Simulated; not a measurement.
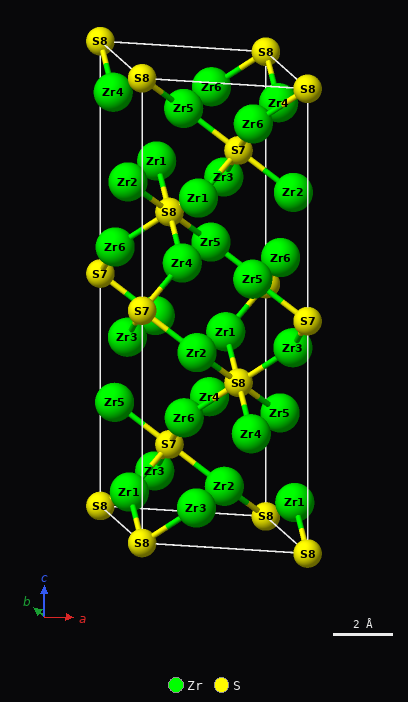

*The structure as given in the input (ball-and-stick view of the cell 3 times as large as that of the calculation, set on its symmetry axes, seen slightly off an axis; atoms are numbered from 1 in the order of the input). An atom can appear more than once, as a periodic image.*

Near neighbours in the periodic cell (some may lie outside the picture): Zr has 2 S at 2.39 Å; S has 6 Zr at 2.39 Å.

## Single-point calculation of Zr$_{3}$S

Zr$_{3}$S (8 atoms in the cell), computed with DFT PBEsol, scalar-relativistic, plane waves, PAW, no spin polarisation.

Figures and captions count atoms from 1; the log counts them from 0 in places.

Log
```
Engine: dft, x86_64-unknown-linux-gnu
Pseudopotentials: kind: paw
Pseudopotential: Zr, paw, valence charge 12, recommended cutoff 420 eV (normal), Zr.paw
Pseudopotential: S, paw, valence charge 6, recommended cutoff 420 eV (normal), S.paw
Functional definition: PBEsol
  exchange = pbesol_x
  correlation = pbesol_c
Crystal: 8 atoms, lattice volume = 166.453 Å³
Basis set: ecut = 420 eV, 3253 PW (Γ), exchange–correlation on 90×90×90 points (8 copies of the dense FFT grid, shifted against one another)
Bands: 51, of which v1, the nominal top of the filled ones, is band 42 counted from 1 (41 counted from 0)
Symmetry: 12 space group operations
Space group: R-3c (ITA 167), of the structure as read, at distance tolerance 5.5e-5 Å
k-points: 32 of 216
Non-local potential: Zr, projectors of the file, l = 0: 3, l = 1: 2, l = 2: 2, l = 3: 2
Non-local potential: S, projectors of the file, l = 0: 2, l = 1: 2, l = 2: 2
PAW form: soft (Blöchl's): semilocal exchange-correlation on the pseudo side does not see the compensation charge
PAW frozen core: Zr, regenerated for the run's functional, and the local potential with it (the file was generated under x = pbe(κ = 0.804, μ = 0.2195149727645171), c = pbe(β = 0.06672455060314922))
PAW frozen core: S, regenerated for the run's functional, and the local potential with it (the file was generated under x = pbe(κ = 0.804, μ = 0.2195149727645171), c = pbe(β = 0.06672455060314922))
PAW one-centre angular grid: Zr, 590 points (default); XC on 64 Gauss nodes
PAW one-centre angular grid: S, 110 points (default); XC on 64 Gauss nodes
Initial density: superposition of atomic densities (neutral atoms: chi_scale 0, normalization atom), corrected by the library's trained network
Initial wavefunctions: pseudopotential atomic-orbital guess
Functional: x = pbesol(κ = 0.804, μ = 0.12345679012345678), c = pbesol(β = 0.046)
SCF iter   1: F=—  HF=-26547.710079 eV  |F-HF|=—  |Δ(HF+E_count)|=         —  Δρ=7.45e-3  dr2=1.97e-1  ethr=1.77e-3  ⟨swp⟩=6.5  Hψ=6576  notcnv=0
preconditioner: auto → Kerker (q_TF=auto, 2.434 Å⁻¹)  [metal: Δε(μ)=0.028 eV  Ē_g=5.650 eV  σ=0.100 eV  W_gap=0.16  n_scr=46 (ndim 8)  ℏωp=17.3 eV  f_vac=0.000  D(μ)=3.44/eV (n_scr^D=14)]
SCF iter   2: F=—  HF=-26547.671759 eV  |F-HF|=—  |Δ(HF+E_count)|=   3.83e-2  Δρ=4.48e-3  dr2=7.60e-2  ethr=2.34e-4  ⟨swp⟩=1.0  Hψ=1888  notcnv=0
SCF iter   3: F=—  HF=-26547.651161 eV  |F-HF|=—  |Δ(HF+E_count)|=   2.06e-2  Δρ=7.20e-4  dr2=1.43e-3  ethr=9.05e-5  ⟨swp⟩=2.0  Hψ=2050  notcnv=0
SCF iter   4: F=—  HF=-26547.650711 eV  |F-HF|=—  |Δ(HF+E_count)|=   4.49e-4  Δρ=1.53e-4  dr2=5.43e-5  ethr=1.70e-6  ⟨swp⟩=2.0  Hψ=2071  notcnv=0
SCF iter   5: F=—  HF=-26547.650731 eV  |F-HF|=—  |Δ(HF+E_count)|=   1.93e-5  Δρ=3.45e-5  dr2=2.16e-6  ethr=6.46e-8  ⟨swp⟩=2.0  Hψ=2717  notcnv=0  defer=29
SCF iter   6: F=—  HF=-26547.650730 eV  |F-HF|=—  |Δ(HF+E_count)|=   3.45e-7  Δρ=7.49e-6  dr2=1.26e-7  ethr=2.58e-9  ⟨swp⟩=2.0  Hψ=2307  notcnv=0  defer=32
SCF iter   7: F=-26547.650730 eV  HF=-26547.650730 eV  |F-HF|=7.02e-10  |Δ(HF+E_count)|=   2.84e-8  Δρ=1.18e-6  dr2=2.41e-9  ethr=1.19e-10  ⟨swp⟩=9.6  Hψ=6019  notcnv=0
SCF 1 converged in 7 iterations: F = -26547.650730 eV  dr2 = 2.41e-9
  greatest PAW one-centre occupation: 0.996 electrons in one spin orbital (limit 2), on the Zr atom at site 4 (counted from 0), in its partial waves of l = 0
SCF converged after 7 iterations
Free energy (F): -26547.650730 eV
Harris-Foulkes:  -26547.650730 eV  (|F-HF|=7.02e-10)
Internal energy: -26547.632431 eV  (E = F + TS)
E sigma→0 (E₀):  -26547.641580 eV
Entropy (-TS):   -0.018300 eV (-2.287 meV/atom)
Fermi energy:    13.506067 eV
--- Per-component energies (eV) ---
  E_band       = -573.785215
  E_kinetic    = 2235.564187
  E_local      = -4221.347411  (includes V_loc(G=0)·N_el)
  E_nonlocal   = 544.303839
  E_hartree    = 1348.220571
  E_xc         = -1164.051088
  E_vxc        = -1328.772560  (∫ρ·V_xc dr)
  E_paw        = -18569.703546  (= ΣΔE_a)
  E_vpaw       = -499.974018  (= ΣTr[D̂ρ^β])
  E_aug_tail   = 0.000141  (compensation charges beyond the density's cutoff)
  E_ewald      = -6721.737345
  E_core_change = 1.118221  (= ΣΔE_core)
  E_smearing   = -0.018300  (= −TS)
  E_closure    = 0.000000  (closes the sum)
  Σ components = -26547.650730   (vs F -26547.650730, Δ=0.00e0)
--- Forces (eV/Å), atoms counted from 1 ---
  atom   1  Zr    -1.14500591     0.00000000     0.00000000
  atom   2  Zr     0.57250295    -0.99160420    -0.00000000
  atom   3  Zr     0.57250295     0.99160420     0.00000000
  atom   4  Zr     1.14500591    -0.00000000     0.00000000
  atom   5  Zr    -0.57250295     0.99160420     0.00000000
  atom   6  Zr    -0.57250295    -0.99160420    -0.00000000
  atom   7  S     -0.00000000     0.00000000     0.00000000
  atom   8  S     -0.00000000    -0.00000000     0.00000000
  max |Σ_I F_I| component: 3.33e-16 eV/Å
--- Stress (GPa, compression-positive) ---
        4.508417       0.000000       0.000000
        0.000000       4.508417      -0.000000
        0.000000      -0.000000       8.524073
  P = ⅓ Tr σ = 5.8470 GPa (58.470 kbar)
--- Band table (eV; the first three rows and the last of 32) ---
  k-point 0: bands = ["-35.2848", "-35.2009", "-35.1928", "-35.1928", "-35.1853", "-35.1853", "-14.0647", "-13.6983", "-13.6983", "-13.5414", "-13.4870", "-13.4596", "-13.4596", "-13.4212", "-13.3833", "-13.3064", "-13.3064", "-13.1686", "-13.1686", "-13.1249", "-13.1249", "-13.0649", "-13.0649", "-13.0422", "-1.6873", "-0.3486", "6.7403", "6.7403", "6.8207", "8.3100", "8.7215", "8.7215", "9.5844", "11.8846", "11.8846", "12.2884", "12.5044", "12.7822", "12.7822", "13.2443", "13.2446", "13.4327", "13.7452", "13.7452", "14.1571", "14.1571", "14.1840", "14.1840", "14.5307", "14.5307", "15.1318"]
  k-point 1: bands = ["-35.2783", "-35.2002", "-35.1978", "-35.1943", "-35.1867", "-35.1847", "-14.0461", "-13.7319", "-13.6820", "-13.5795", "-13.4948", "-13.4529", "-13.3993", "-13.3587", "-13.3501", "-13.3298", "-13.3139", "-13.1833", "-13.1660", "-13.1482", "-13.1472", "-13.0883", "-13.0679", "-13.0506", "-1.5979", "-0.4462", "6.7898", "6.8530", "6.9461", "8.1898", "8.5033", "8.5383", "9.8872", "11.7688", "11.8495", "12.0702", "12.4561", "12.5986", "12.8566", "13.0138", "13.2363", "13.5031", "13.6558", "13.8673", "14.0908", "14.1047", "14.3216", "14.4210", "14.6862", "14.7721", "15.0062"]
  k-point 2: bands = ["-35.2610", "-35.2154", "-35.1958", "-35.1944", "-35.1904", "-35.1853", "-13.9889", "-13.8103", "-13.6395", "-13.5890", "-13.4820", "-13.4194", "-13.4039", "-13.3468", "-13.3154", "-13.2763", "-13.2650", "-13.2559", "-13.1952", "-13.1811", "-13.1645", "-13.1197", "-13.0794", "-13.0683", "-1.3581", "-0.7017", "6.9903", "7.1462", "7.2680", "7.9068", "7.9903", "8.1436", "10.5563", "11.6334", "11.7784", "11.8288", "12.1760", "12.3833", "12.4882", "12.5788", "13.1490", "13.2322", "13.9618", "14.1819", "14.2351", "14.2920", "14.6430", "14.7473", "15.1074", "15.2491", "15.3791"]
  k-point 31: bands = ["-35.2431", "-35.2431", "-35.1891", "-35.1891", "-35.1891", "-35.1891", "-13.8079", "-13.8079", "-13.5487", "-13.5487", "-13.5487", "-13.5487", "-13.3721", "-13.3721", "-13.3026", "-13.3026", "-13.2624", "-13.2624", "-13.2624", "-13.2624", "-13.1040", "-13.1040", "-13.1040", "-13.1040", "-1.0285", "-1.0285", "7.4268", "7.4268", "7.5844", "7.5844", "7.5844", "7.5844", "11.3952", "11.3952", "12.1046", "12.1046", "12.2416", "12.2416", "12.2416", "12.2416", "13.2982", "13.2982", "13.7806", "13.7806", "13.7806", "13.7806", "15.6035", "15.6035", "15.6035", "15.6035", "16.2357"]
```

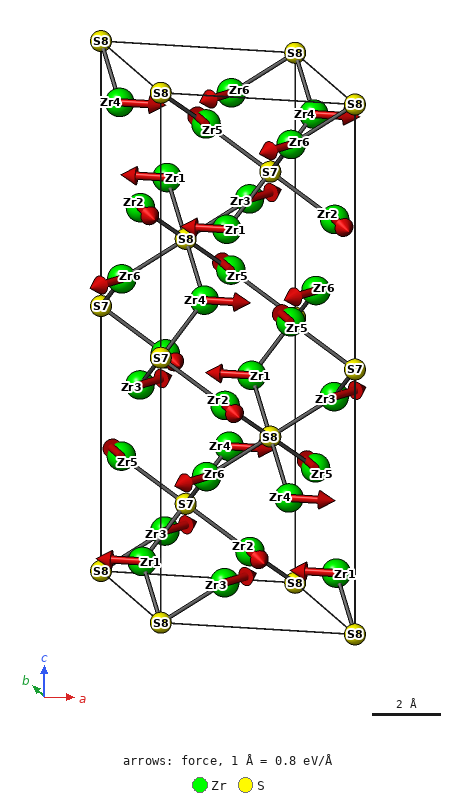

*Forces on the atoms as red arrows (ball-and-stick view of the cell 3 times as large as that of the calculation, set on its symmetry axes, seen slightly off an axis; atoms are numbered from 1 in the order of the input).*

The largest act on all 6 Zr atoms (1.15 eV/Å). The geometry is not a stationary point of this energy.

This output came from the following input.

The input
```yaml
crystal:
  lattice:
    - [2.9633459367, 1.7108885742, 5.4718857868]
    - [-2.9633459367, 1.7108885742, 5.4718857868]
    - [0.0, -3.4217771485, 5.4718857868]
  atoms:
    - { symbol: Zr, position: [0.09, 0.41, 0.75] }
    - { symbol: Zr, position: [0.75, 0.09, 0.41] }
    - { symbol: Zr, position: [0.41, 0.75, 0.09] }
    - { symbol: Zr, position: [0.91, 0.59, 0.25] }
    - { symbol: Zr, position: [0.25, 0.91, 0.59] }
    - { symbol: Zr, position: [0.59, 0.25, 0.91] }
    - { symbol: S, position: [0.5, 0.5, 0.5] }
    - { symbol: S, position: [0.0, 0.0, 0.0] }
basis:
  ecutwfc: 420
kpoints:
  mp_grid: { grid: [6, 6, 6] }
hamiltonian:
  xc: pbesol
scf:
  occupations: { method: gaussian, width: 0.1 }
output:
  forces: true
  stress: true
  eigenvalues: true
```

Launch command:
```bash
dft run input.yaml --threads 4 --pin off --max-ram 12288MiB --backend cpu --events-out ev --progress --plain --runs-dir out
```

Results in brief

| quantity | value |
| --- | --- |
| outcome | converged |
| space group (tolerance 0.01 Å) | R-3c (167) |
| electrons treated | 84 |
| free energy | −26547.6507 eV |
| Fermi energy | 13.506 eV |
| gap on the k-point mesh | none (metallic) |
| pressure | 5.85 GPa |
| largest force (length of the vector) | 1.145 eV/Å |
| hardware | 4 threads of Oxide Virtual Turin-like (Zen 5), 32 GiB of memory available, shared host |
| wall time | 4.2 s (CPU time 14 s) |
| peak memory | 0.72 GiB |
